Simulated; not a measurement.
## Electronic structure of F2H2Si in real space

```xyz
5

Si   -0.0122   -0.0217    0.0180
H     0.0210    0.0362    1.4971
F     1.5028    0.0004   -0.5309
F    -0.7505    1.3013   -0.5312
H    -0.6983   -1.2101   -0.5381
```

The calculation used RKS PBE0-D4/def2-SVP.

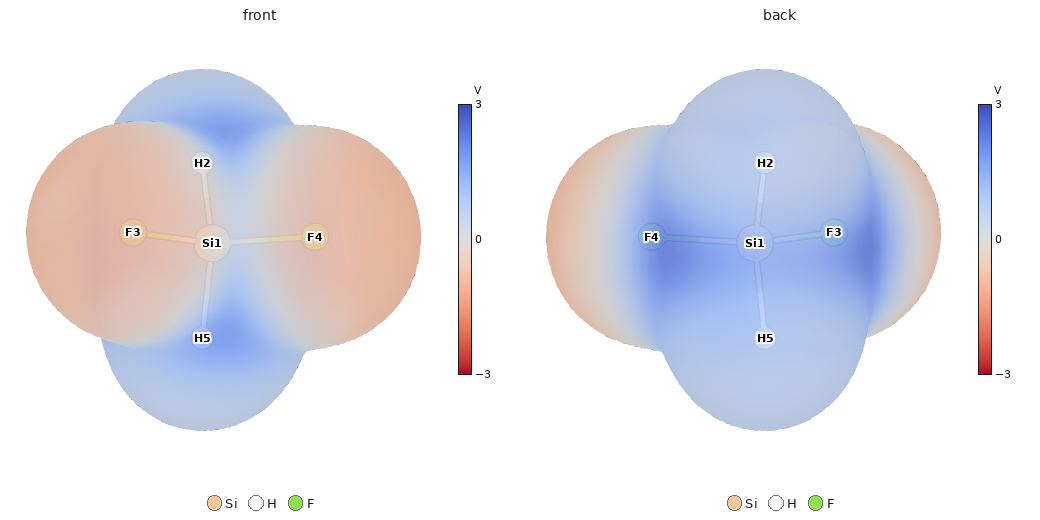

Figure 1. The electrostatic potential painted on the density surface at 0.002 e/bohr³, seen from the front and from behind; red is negative and blue positive.

Question: Which sites attract a positive test charge, and which a negative one?

Answer: A positive charge is drawn to the negative regions and a negative charge to the positive ones. The most negative region (about −0.9 V, or −21 kcal/mol for a unit charge) lies over F3 and F4, the most positive (about +2.2 V, or +51 kcal/mol for a unit charge) over Si1.

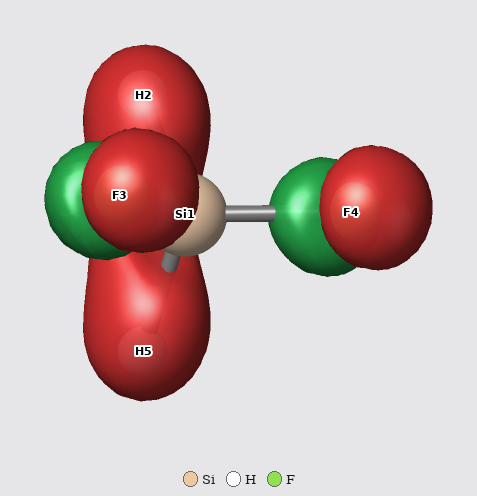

Figure 2. The HOMO−1 at ±0.2 Å⁻³ᐟ² (green and red are the two phases), seen at a tilt.

Question: Describe this orbital and give its energy.

Answer: Its weight (Hirshfeld) is mainly on F3 (about 25 %), F4 (about 25 %), Si1 (about 25 %), H2 (about 10 %) and H5 (about 10 %). Its energy is −11.67 eV.

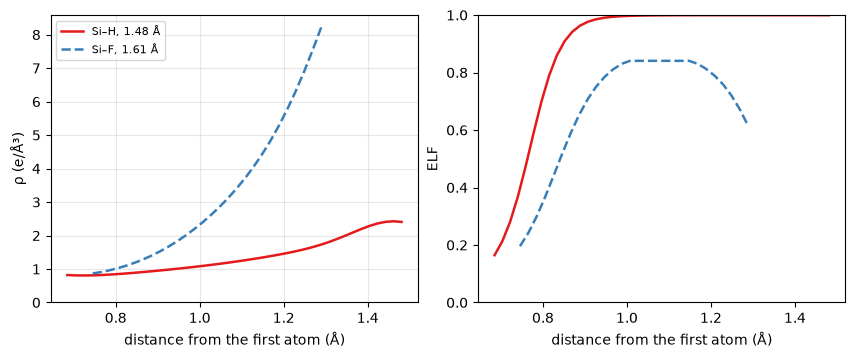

Figure 3. Total electron density and electron localisation function along straight lines between neighbouring atoms. The curves leave out the atomic cores.

Question: What can be read from the curves?

Answer: Si–H (1.48 Å): ρ at the midpoint is about 0.81 e/Å³; the ELF climbs to about 1 towards the hydrogen, as it does in any bond to H.
Si–F (1.61 Å): the density is about 1 e/Å³ at the midpoint; the ELF peaks at about 0.85 in the valence shell of F, 0.6 Å from its nucleus, and is about 0.35 at the midpoint.

The PBE0-D4/def2-SVP relaxation behind this (5 atoms in its input) took 6 s of wall time on one thread of Arm Neoverse V1, with a peak memory of 0.094 GiB. Launch command: `dft run input.yaml --threads 1 --pin off --max-ram 2048MiB --backend cpu --events-out ev --progress --plain --runs-dir out`. The host was shared with other jobs. The program was a development build.
